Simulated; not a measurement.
# Simulated STM of Ni(100)-(2x1)-Cl, hollow site, part 2 of 3

What would an STM show on Ni(100)-(2x1)-Cl, hollow site at several biases?

Plane-wave DFT, LDA, built-in PAW (the session's first sound run).

So far, work function, upper face (eV): step 2 (relaxation) 4.68.

## 3. Images and spectra

This step: plane-wave DFT, LDA, built-in PAW; Tersoff-Hamann images.

In the Tersoff-Hamann model the current follows the density of the states between the Fermi level and the bias, at the tip's place. That density is a faint tail, so the mesh is dense, empty bands are added and converged tightly, and narrow windows give the spectrum.

input.yaml

```yaml
crystal:
  lattice:
    - [4.9780317396, 0.0, 0.0]
    - [0.0, 2.4890158698, 0.0]
    - [0.0, 0.0, 23.7680537625]
  atoms:
    - { symbol: Ni, position: [0.25, 0.5, 0.3576228868], spin: 0.7 }
    - { symbol: Ni, position: [0.75, 0.5, 0.3576228868], spin: 0.7 }
    - { symbol: Ni, position: [0.0, 0.0, 0.431671861], spin: 0.7 }
    - { symbol: Ni, position: [0.5, 0.0, 0.431671861], spin: 0.7 }
    - { symbol: Ni, position: [0.25, 0.5, 0.4996660083], spin: 0.7 }
    - { symbol: Ni, position: [0.75, 0.5, 0.5024679209], spin: 0.7 }
    - { symbol: Ni, position: [-0.0042098181, 0.0, 0.5710327934], spin: 0.7 }
    - { symbol: Ni, position: [0.5042098181, 0.0, 0.5710327934], spin: 0.7 }
    - { symbol: Cl, position: [0.25, 0.5, 0.6331345956] }
magnetization:
  spin_polarized: true
kpoints:
  mp_grid: { grid: [12, 24, 1] }
hamiltonian:
  xc: lda
scf:
  occupations: { method: fermi_dirac, width: 0.05 }
  convergence: { dr2_threshold: 1.0e-09 }
  n_extra_bands: 20
efield:
  axis: 3
  dipole_correction: true
  ramp_position: 0.97
  ramp_width: 0.06
output:
  band_densities:
    - { e_range: [-0.3, 0] }
    - { e_range: [-1.0, 0] }
    - { e_range: [-2.0, 0] }
    - { e_range: [0, 0.3] }
    - { e_range: [0, 1.0] }
    - { e_range: [0, 2.0] }
    - { e_range: [-2.0, -1.8] }
    - { e_range: [-1.8, -1.6] }
    - { e_range: [-1.6, -1.4] }
    - { e_range: [-1.4, -1.2] }
    - { e_range: [-1.2, -1.0] }
    - { e_range: [-1.0, -0.8] }
    - { e_range: [-0.8, -0.6] }
    - { e_range: [-0.6, -0.4] }
    - { e_range: [-0.4, -0.2] }
    - { e_range: [-0.2, 0.0] }
    - { e_range: [0.0, 0.2] }
    - { e_range: [0.2, 0.4] }
    - { e_range: [0.4, 0.6] }
    - { e_range: [0.6, 0.8] }
    - { e_range: [0.8, 1.0] }
    - { e_range: [1.0, 1.2] }
    - { e_range: [1.2, 1.4] }
    - { e_range: [1.4, 1.6] }
    - { e_range: [1.6, 1.8] }
    - { e_range: [1.8, 2.0] }
  band_residual_tolerance: 0.0001
  dos: { projected: true, e_range: [-5, 4] }
  write_potential: true
  write_density: true
  volumetric_format: npy
```

The run is started by

```
$ dft run input.yaml --threads 4 --pin off --max-ram 6144MiB --backend cpu --events-out ev --progress --plain --runs-dir out
```

Numbers of over 12 decimals in the logs are rounded to 6 here.

The log of the run:

```text
[...]
Crystal: 9 atoms, lattice volume = 294.496 Å³
Basis set: ecut = 420 eV, 5759 PW (Γ)
Bands: 96, of which v1, the nominal top of the filled ones, is band 76 counted from 1 (75 counted from 0)
Symmetry: 4 space group operations
k-points: 91 of 288
[...]
Starting moments: Σ|m| = 5.6 μB on 8 of 9 sites
[...]
SCF iter   1: F=—  HF=-47219.407808 eV  |F-HF|=—  |Δ(HF+E_count)|=         —  Δρ=3.18e-2 (↑1.73e-2 ↓3.18e-2)  dr2=2.15e1  dr2_m=6.04e-1  M=6.001 μB ∫|m|=6.258 μB  β_m=1.00  ethr=3.10e-3  p=0.000 e·Å  D=8.04e-7 V/Å  ΔV_dip=-0.00 eV  dr2_dipole=2.87e0  V_vac-E_F(+/−)=7.12/7.12 eV  ⟨swp⟩=10.9  Hψ=98058  notcnv=0  defer=785
[...]
SCF iter  18: F=-47227.778653 eV  HF=-47227.778653 eV  |F-HF|=8.73e-11  |Δ(HF+E_count)|=   2.12e-9  Δρ=9.25e-8 (↑3.88e-8 ↓9.25e-8)  dr2=3.52e-11  dr2_m=3.15e-12  M=4.882 μB ∫|m|=5.382 μB  ethr=1.00e-12  p=0.040 e·Å  D=2.43e-2 V/Å  ΔV_dip=-0.58 eV  dr2_dipole=1.71e-13  V_vac-E_F(+/−)=4.69/5.27 eV  ⟨swp⟩=4.6  Hψ=46231  notcnv=0
SCF 1 converged in 18 iterations: F = -47227.778653 eV  dr2 = 3.52e-11
[...]
SCF converged after 18 iterations
Magnetization: 4.8819 μB (77.9410 up, 73.0590 down)
Absolute magnetization: 5.3870 μB (∫|ρ↑−ρ↓|, with the PAW one-centre terms)
[...]
Per-site moments (μB) at R_I (Å): [(0.738688, 1.026719), (0.736113, 1.026719), (0.658652, 0.985637), (0.658652, 0.985637), (0.709446, 0.985637), (0.602808, 0.984973), (0.476560, 0.952231), (0.476560, 0.952231), (0.038239, 0.952231)]
Free energy (F): -47227.778653 eV
[...]
Internal energy: -47227.659868 eV  (E = F + TS)
E sigma→0 (E₀):  -47227.719261 eV
Entropy (-TS):   -0.118785 eV (-13.198 meV/atom)
Fermi energy:    2.546966 eV
Dipole field:    D = 0.024302 V/Å  (p = 0.039552 e·Å, saw-weighted, corrected)
Work function:   Φ+ = 4.6908 eV   Φ− = 5.2685 eV
[...]
--- Band table (eV; the first three rows and the last of 182) ---
  k-point 0 ↑: bands = [... 72 lower, 1.8464, 1.9401, 1.9714, 2.0303, 2.0445, 2.0667, 2.7558, 3.1062, ... 16 higher]
  k-point 1 ↑: bands = [... 72 lower, 1.8933, 1.9310, 1.9667, 1.9706, 2.0260, 2.1003, 2.8745, 3.0796, ... 16 higher]
  k-point 2 ↑: bands = [... 72 lower, 1.8376, 1.8869, 1.9848, 2.0290, 2.0531, 2.1371, 2.6908, 3.1626, ... 16 higher]
  k-point 90 ↓: bands = [... 72 lower, 2.6824, 2.6939, 2.8187, 2.9551, 4.7416, 4.7555, 4.9514, 5.0695, ... 16 higher]
--- Band densities, each state counted as filled ---
  window                                       electrons  max residual (eV)  cut levels
  e_range: [-0.3, 0]                 0.690972 + 3.649306             3.1e-6           0
  e_range: [-1, 0]                  9.715278 + 11.420139             3.1e-6           0
  e_range: [-2, 0]                 20.222222 + 21.496528             3.1e-6           0
  e_range: [0, 0.3]                  0.468750 + 4.163194             6.6e-6           0
  e_range: [0, 1]                    1.548611 + 6.038194             4.7e-5           0
  e_range: [0, 2]                    2.753472 + 7.395833             4.9e-5           0
  e_range: [-2, -1.8]                1.326389 + 2.079861             2.9e-6           0
  e_range: [-1.8, -1.6]              2.173611 + 2.392361             2.9e-6           0
  e_range: [-1.6, -1.4]              2.045139 + 1.923611             2.9e-6           0
  e_range: [-1.4, -1.2]              2.541667 + 1.430556             2.9e-6           0
  e_range: [-1.2, -1]                2.420139 + 2.250000             2.9e-6           0
  e_range: [-1, -0.8]                2.725694 + 2.194444             2.9e-6           0
  e_range: [-0.8, -0.6]              2.934028 + 2.149306             2.9e-6           0
  e_range: [-0.6, -0.4]              2.927083 + 2.281250             3.0e-6           0
  e_range: [-0.4, -0.2]              0.736111 + 2.447917             3.0e-6           0
  e_range: [-0.2, 0]                 0.392361 + 2.347222             3.1e-6           0
  e_range: [0, 0.2]                  0.319444 + 2.836806             6.6e-6           0
  e_range: [0.2, 0.4]                0.361111 + 1.850694             6.6e-6           0
  e_range: [0.4, 0.6]                0.312500 + 0.569444             4.1e-5           0
  e_range: [0.6, 0.8]                0.274306 + 0.322917             4.7e-5           0
  e_range: [0.8, 1]                  0.281250 + 0.458333             3.7e-5           0
  e_range: [1, 1.2]                  0.190972 + 0.225694             4.5e-5           0
  e_range: [1.2, 1.4]                0.284722 + 0.298611             3.7e-5           0
  e_range: [1.4, 1.6]                0.263889 + 0.302083             4.6e-5           0
  e_range: [1.6, 1.8]                0.218750 + 0.250000             4.9e-5           0
  e_range: [1.8, 2]                  0.246528 + 0.281250             3.9e-5           0
```

The job ended after 5.6 min (4 threads of Arm Neoverse V2, shared host; peak memory 4.7 GiB).

Numbers from this step:

- energy at zero smearing: -47227.7193 eV
- total moment: 4.882 μB
- work function, upper face: 4.691 eV
- work function, lower face: 5.268 eV
- dipole along the normal: 0.03955 e·Å
- decay constant at -0.3 V: 1.280 Å⁻¹
- decay constant at -1 V: 1.326 Å⁻¹
- decay constant at -2 V: 1.356 Å⁻¹
- decay constant at +0.3 V: 1.232 Å⁻¹
- decay constant at +1 V: 1.183 Å⁻¹
- decay constant at +2 V: 1.104 Å⁻¹
- step between the vacuum levels: -0.5776 eV

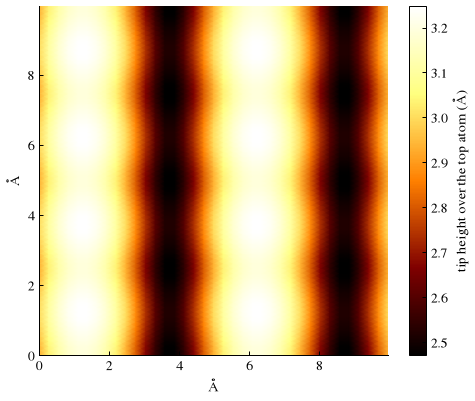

Tip height over the top atom over a1 and a2. Constant current at the density 3.438e-05 e/Å^3, sample bias +1 V. The cell is repeated, with its origin at the lower left corner.

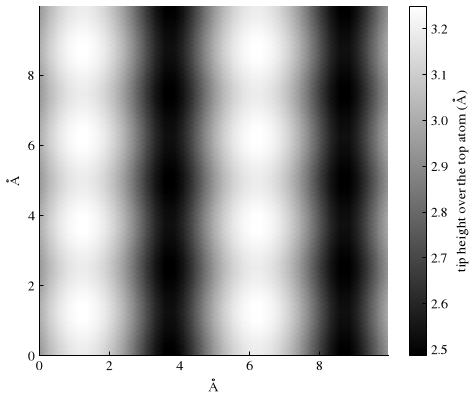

Tip height over the top atom over a1 and a2. Constant current at the density 3.179e-05 e/Å^3, sample bias +1 V, tip polarisation 0.4 along the up spin. The cell is repeated, with its origin at the lower left corner.

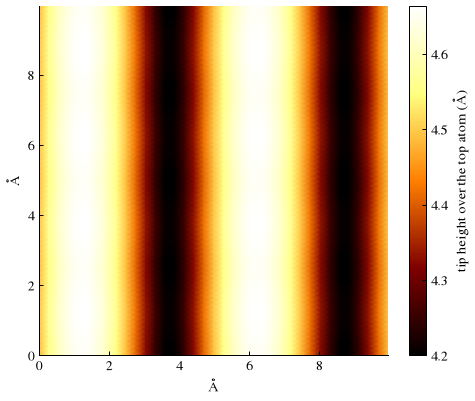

Tip height over the top atom over a1 and a2. Constant current at the density 2.181e-07 e/Å^3, sample bias -0.3 V, tip polarisation 0.4 along the up spin. The cell is repeated, with its origin at the lower left corner.

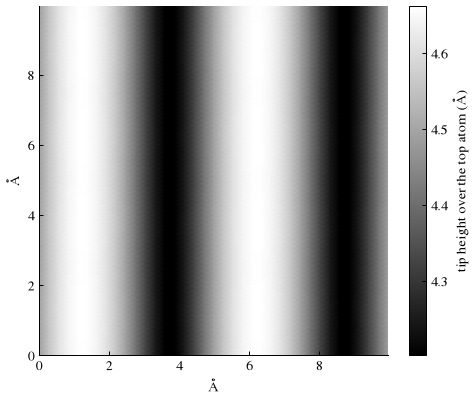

Tip height over the top atom over a1 and a2. Constant current at the density 6.978e-07 e/Å^3, sample bias -2 V, tip polarisation 0.4 along the up spin. The cell is repeated, with its origin at the lower left corner.

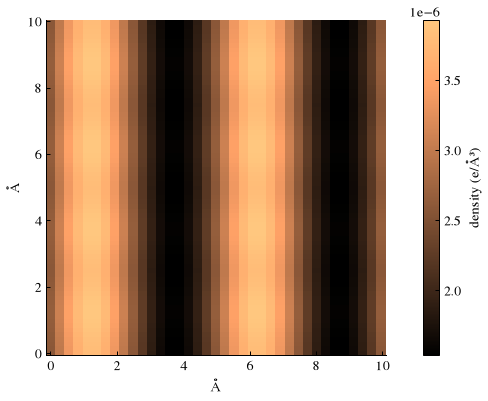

Density over a1 and a2. Constant height 4.5 Å over the top atom, sample bias +2 V. The cell is repeated, with its origin at the lower left corner.

Table of local density of states 4 A over the top atom by energy, zero at the Fermi level; values in e/(Å³ eV):

```
energy (eV)  mean over the cell  over Cl (atom 9)  over Ni (atom 7)
      -1.90              3.8e-7            6.2e-7            3.4e-7
      -1.70              4.9e-7            7.1e-7            4.8e-7
      -1.50              6.0e-7            1.1e-6            5.2e-7
      -1.30              8.0e-7            1.5e-6            7.4e-7
      -1.10              8.3e-7            1.4e-6            7.9e-7
      -0.90              1.4e-6            2.5e-6            1.3e-6
      -0.70              1.8e-6            3.1e-6            1.8e-6
      -0.50              1.8e-6            2.9e-6            1.7e-6
      -0.30              2.0e-6            3.4e-6            1.9e-6
      -0.10              2.7e-6            4.4e-6            2.6e-6
       0.10              2.9e-6            4.6e-6            2.7e-6
       0.30              3.9e-6            6.3e-6            3.7e-6
       0.50              3.2e-6            5.1e-6            3.1e-6
       0.70              2.6e-6            4.2e-6            2.4e-6
       0.90              3.3e-6            5.0e-6            3.2e-6
       1.10              2.3e-6            3.8e-6            2.2e-6
       1.30              4.5e-6            6.9e-6            4.3e-6
       1.50              5.2e-6            8.7e-6            4.9e-6
       1.70              4.6e-6            7.2e-6            4.4e-6
       1.90              7.4e-6            1.2e-5            6.9e-6
```

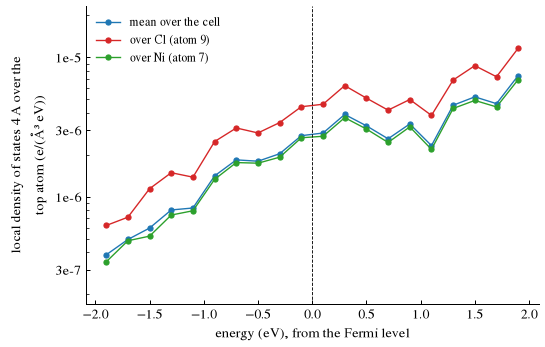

Local density of states 4 A over the top atom against energy.

Table of spin polarisation of the vacuum states at 4 A by energy, zero at the Fermi level:

```
energy (eV)  mean over the cell  over Cl (atom 9)  over Ni (atom 7)
      -1.90              -0.519            -0.682            -0.473
      -1.70              -0.361            -0.379            -0.357
      -1.50               0.102            0.0980             0.131
      -1.30               0.495             0.649             0.457
      -1.10              0.0683           -2.8e-4             0.110
      -0.90             -0.0298            -0.122          -0.00288
      -0.70               0.269             0.244             0.275
      -0.50               0.211             0.231             0.191
      -0.30             -0.0308            0.0348           -0.0640
      -0.10              0.0971             0.113            0.0825
       0.10              0.0547            0.0569            0.0546
       0.30              -0.144            -0.129            -0.139
       0.50              -0.326            -0.325            -0.331
       0.70              -0.382            -0.366            -0.397
       0.90              -0.145            -0.164            -0.150
       1.10              0.0592             0.104            0.0567
       1.30               0.108             0.209             0.101
       1.50             -0.0175           -0.0461           -0.0178
       1.70              -0.205            -0.227            -0.209
       1.90             -0.0253          -0.00364           -0.0305
```

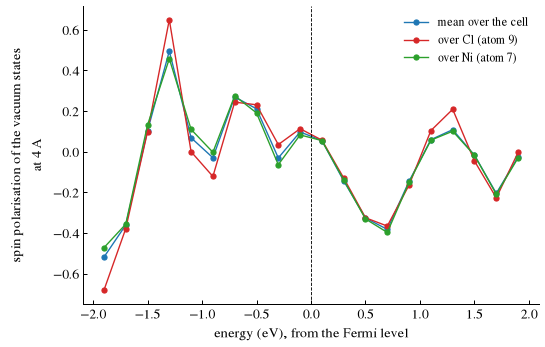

Spin polarisation of the vacuum states at 4 A, plotted against energy.

States from -1 to 0 eV. The planar mean of the window's density by height over the top atom:

```
height over the top atom (Å)  planar mean of the window's density (e/Å³)
                        1.50                                     0.00164
                        1.75                                      8.4e-4
                        2.00                                      4.3e-4
                        2.25                                      2.2e-4
                        2.50                                      1.1e-4
                        2.75                                      5.6e-5
                        3.00                                      2.8e-5
                        3.25                                      1.5e-5
                        3.50                                      7.4e-6
                        3.75                                      3.8e-6
                        4.00                                      2.0e-6
                        4.25                                      1.0e-6
                        4.50                                      5.2e-7
                        4.75                                      2.7e-7
                        5.00                                      1.4e-7
                        5.25                                      7.4e-8
                        5.50                                      3.9e-8
                        5.75                                      2.1e-8
                        6.00                                      1.1e-8
                        6.25                                      5.8e-9
                        6.50                                      3.1e-9
                        6.75                                      1.6e-9
                        7.00                                     8.9e-10
```

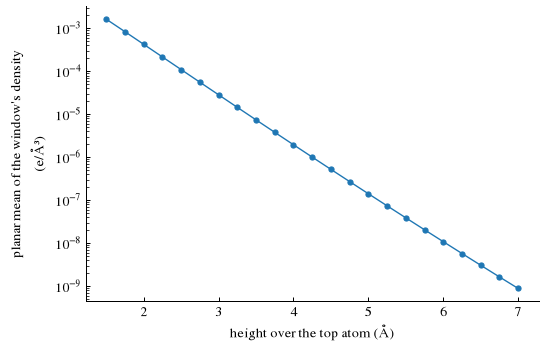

Planar mean of the window's density against height over the top atom.

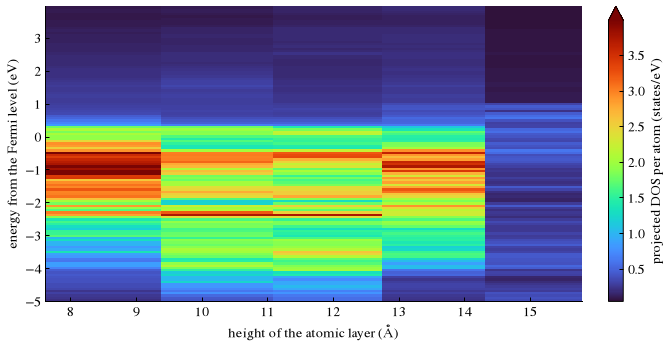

Projected DOS per atom over height of the atomic layer and energy from the Fermi level. Layers: Ni2 Ni2 Ni2 Ni2 Cl from below.

Site moment by atom:

```
atom  site moment (μB)
 Ni1             0.739
 Ni2             0.736
 Ni3             0.659
 Ni4             0.659
 Ni5             0.709
 Ni6             0.603
 Ni7             0.477
 Ni8             0.477
 Cl9             0.038
```

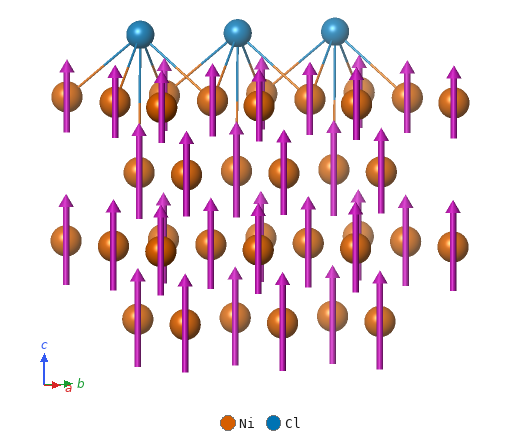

Site moment as arrows, the longest 0.739 μB. Up and down stand for the sign. Arrows give size and sign along the axis of quantisation, drawn up and down the page. Bonds to atoms that aren't drawn are left out. 1×3×1 cells are drawn. Some periodic images of atoms are drawn too.

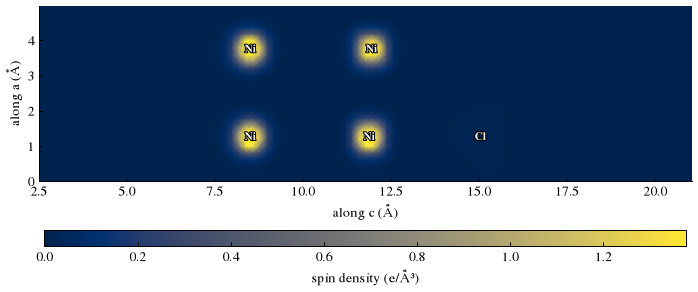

Spin density in the ca plane at fractional y = 0.500, with atoms of Ni and Cl within 0.2 Å of it. The far vacuum is left out of the map.

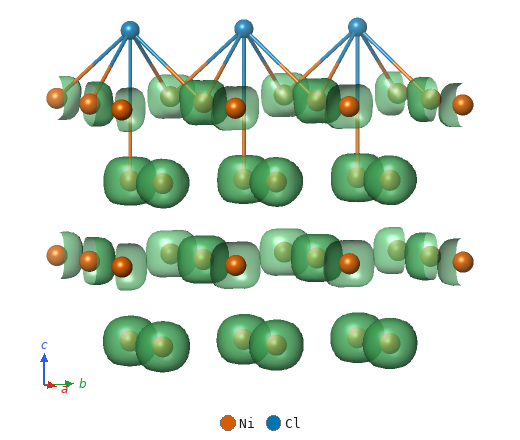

Surface of spin density = 0.22 e/Å³, which holds about 70 % of the integral of its size. 1×3×1 cells are drawn. Bonds to atoms that aren't drawn are left out.

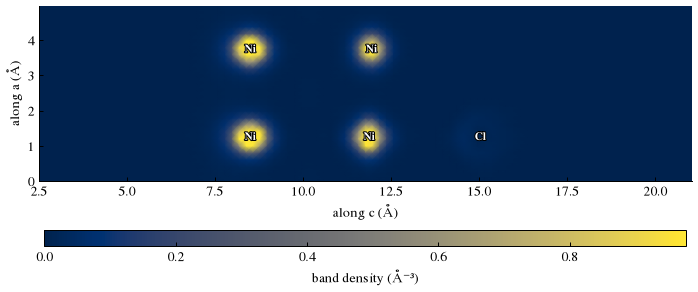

Band density in the ca plane at fractional y = 0.500, with atoms of Ni and Cl within 0.2 Å of it. The far vacuum is left out of the map.

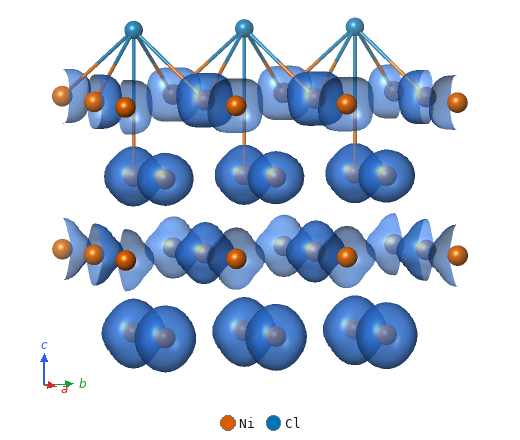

Surface of band density = 0.098 Å⁻³, which holds about 70 % of the integral of its size. 1×3×1 cells are drawn. Bonds to atoms that aren't drawn are left out.

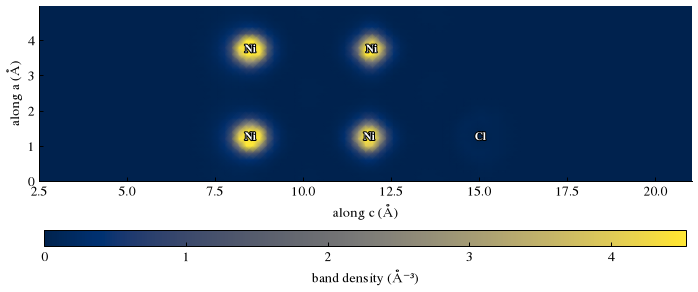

Band density in the ca plane at fractional y = 0.500, with atoms of Ni and Cl within 0.2 Å of it. The far vacuum is left out of the map.

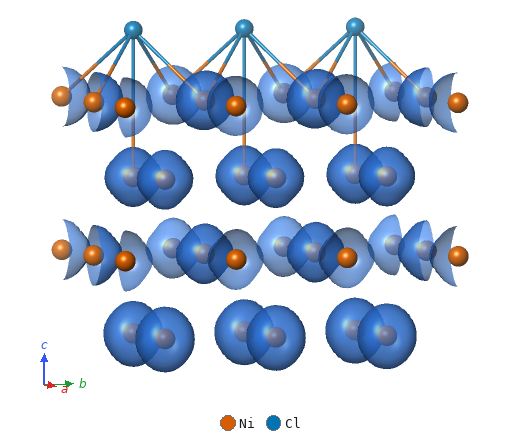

Surface of band density = 0.5 Å⁻³, which holds about 70 % of the integral of its size. 1×3×1 cells are drawn. Bonds to atoms that aren't drawn are left out.

By hand: a state at energy E under a flat barrier decays with κ = 0.512 √(barrier in eV) Å⁻¹. For the window at +0.3 V the mean barrier is 4.69 − (+0.15) = 4.54 eV, so κ = 1.09 Å⁻¹ for states at the zone centre; the fit gives 1.23 Å⁻¹. It is larger, as for states with momentum along the surface, which decay faster.

Over the biases and setpoints the corrugation runs from 0.42 to 0.92 Å.

(Part 2 of 3 ends here.)

[Logs are printed without paths, hosts, clocks, repeated set-up lines and the standing remarks that a program may print on its own settings, such as how far it seeks lower states.]

[Hosts, paths, dates, database ids (printed as entryN), source tags and the programs' standing remarks are cut or masked in the printed files.]
